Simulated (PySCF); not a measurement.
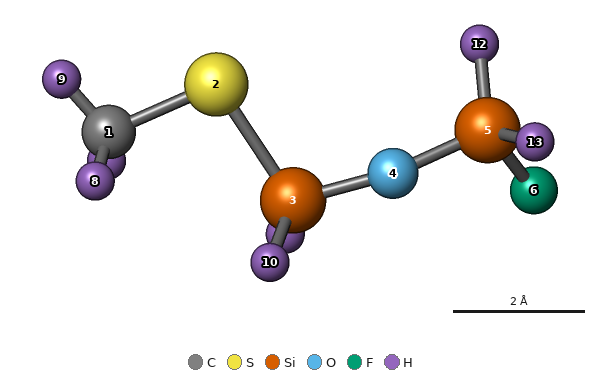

Fig. 1: The structure (ball-and-stick view, seen on its broad side; atoms are numbered from 1 in the order of the input).

Run report: CH$_{7}$FOSSi$_{2}$, NMR shielding calculation

System: CH$_{7}$FOSSi$_{2}$.
Method: GIAO PBE0/pcSseg-1 NMR shielding, non-relativistic, gas phase (PySCF 2.14.0).

The geometry comes from this level: GFN2-xTB. Figures and captions count atoms from 1; the log counts them from 0 in places.

Log:
```
coarse grid: 12472 points
cycle   1  E = -1193.8649404387  dE =  5.372e-01  |g| = 8.870e-01  |ddm| = 3.304e+00
cycle   2  E = -1193.6847717176  dE =  1.802e-01  |g| = 1.355e+00  |ddm| = 1.612e+00
cycle   3  E = -1193.9979844096  dE = -3.132e-01  |g| = 9.591e-02  |ddm| = 1.041e+00
cycle   4  E = -1193.9994955168  dE = -1.511e-03  |g| = 5.315e-02  |ddm| = 1.352e-01
cycle   5  E = -1193.9999952392  dE = -4.997e-04  |g| = 1.124e-02  |ddm| = 4.471e-02
cycle   6  E = -1194.0000149134  dE = -1.967e-05  |g| = 2.982e-03  |ddm| = 1.169e-02
cycle   7  E = -1194.0000165376  dE = -1.624e-06  |g| = 5.976e-04  |ddm| = 3.690e-03
final grid: 107224 points
cycle   8  E = -1194.0517130464  dE = -1.444e-05  |g| = 9.005e-03  |ddm| = 1.689e-02
cycle   9  E = -1194.0516950299  dE =  1.802e-05  |g| = 1.310e-02  |ddm| = 1.482e-02
cycle  10  E = -1194.0517286165  dE = -3.359e-05  |g| = 9.960e-04  |ddm| = 9.329e-03
cycle  11  E = -1194.0517288015  dE = -1.851e-07  |g| = 1.925e-04  |ddm| = 8.999e-04
cycle  12  E = -1194.0517288105  dE = -8.974e-09  |g| = 4.742e-05  |ddm| = 2.330e-04
cycle  13  E = -1194.0517288110  dE = -5.004e-10  |g| = 1.337e-05  |ddm| = 5.255e-05
```

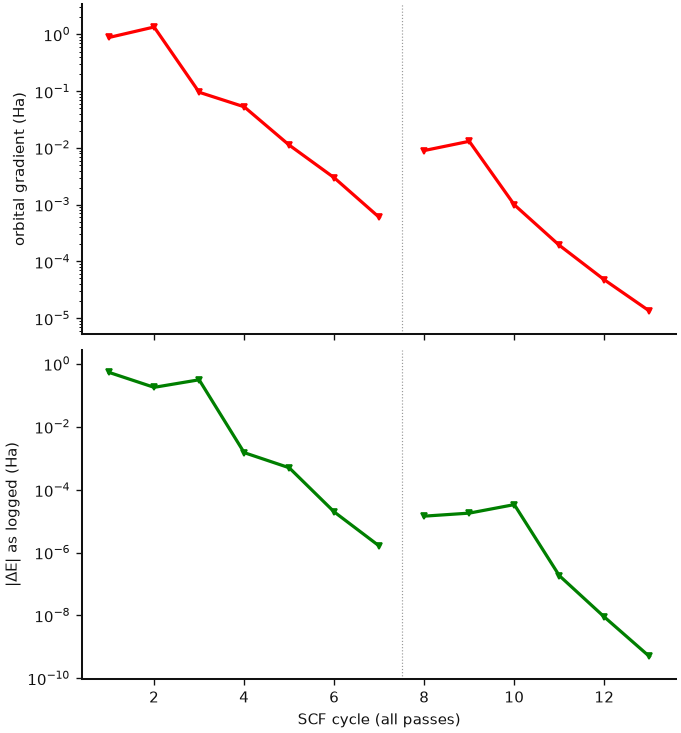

Fig. 2: Convergence of the self-consistent field: orbital gradient and size of the energy change against the SCF cycle. The dotted line marks the change from a coarse to the final integration grid. The first 7 cycles use a coarse grid, the final grid takes over at cycle 8, and the field converges after 13 cycles in all.

```
converged SCF energy = -1194.0517288110

GIAO shielding tensors (ppm)
atom      isotropic    diamagn.    paramagn.     s11        s22        s33       span
  0 C      178.447     251.293     -72.846    167.666    173.794    193.881     26.214
  1 S      704.040    1060.566    -356.526    593.122    638.929    880.070    286.948
  2 Si     366.121     880.074    -513.952    341.483    351.339    405.542     64.059
  3 O      271.719     397.479    -125.760    222.526    244.853    347.778    125.253
  4 Si     379.603     878.640    -499.037    361.941    379.806    397.063     35.122
  5 F      335.669     467.691    -132.022    251.013    355.166    400.827    149.814
  6 H       29.923      30.289      -0.367     23.908     27.892     37.968     14.060
  7 H       29.921      29.726       0.195     23.950     27.839     37.975     14.024
  8 H       29.680      28.699       0.980     24.081     26.888     38.070     13.989
  9 H       26.154      29.898      -3.744     22.224     25.068     31.171      8.947
 10 H       26.005      30.624      -4.619     22.224     25.121     30.670      8.447
 11 H       26.720      30.019      -3.299     22.808     25.532     31.820      9.012
 12 H       26.816      28.267      -1.451     22.965     24.721     32.762      9.798
```

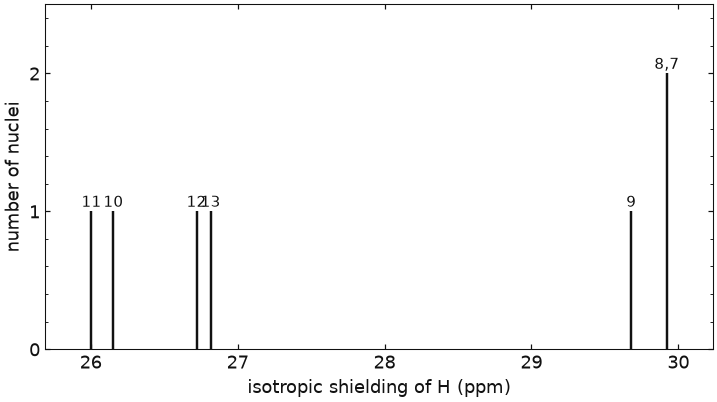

Fig. 3: Isotropic shieldings of the hydrogen nuclei in this fixed geometry, labelled by atom number; shielding grows to the right, so chemical shift grows to the left. The least shielded is H11 (26.0 ppm), the most shielded H7 (29.9 ppm).

This output came from the following input.

Input:
```
{"job": {"xc": "PBE0", "basis": "pcSseg-1", "kind": "nmr", "pop": false}, "charge": 0, "multiplicity": 1}
C     -2.871166     0.434112    -0.015503
S     -1.209123     1.126694     0.266247
Si    -0.087660    -0.687604     0.209121
O      1.445179    -0.303924     0.525210
Si     2.916726     0.296888     0.266119
F      3.616373    -0.709237    -0.769620
H     -2.902024    -0.064203    -0.978786
H     -3.115203    -0.263970     0.778511
H     -3.567219     1.265521    -0.005445
H     -0.489246    -1.562017     1.302160
H     -0.200056    -1.280775    -1.117228
H      2.846113     1.578409    -0.403879
H      3.612918     0.170591     1.528748
```

The first line tells a small driver script what to run in PySCF; the rest is the geometry in Å.

Run as:
```bash
OMP_NUM_THREADS=1 python <driver script> task.json out
```

Results in brief:

- outcome: converged
- total energy: −1194.051729 hartree
- HOMO: −6.98 eV
- LUMO: −0.18 eV
- dipole moment: 1.68 D
- isotropic shielding, C: 178.4 ppm
- isotropic shielding, S: 704.0 ppm
- isotropic shielding, Si: 366.1 to 379.6 ppm
- isotropic shielding, O: 271.7 ppm
- isotropic shielding, F: 335.7 ppm
- hardware: 1 CPU thread, shared host
- wall time: 15 s
- peak memory: 0.82 GiB

Hardware: one thread of Intel Xeon at 2.8 GHz. The machine was shared with other jobs.
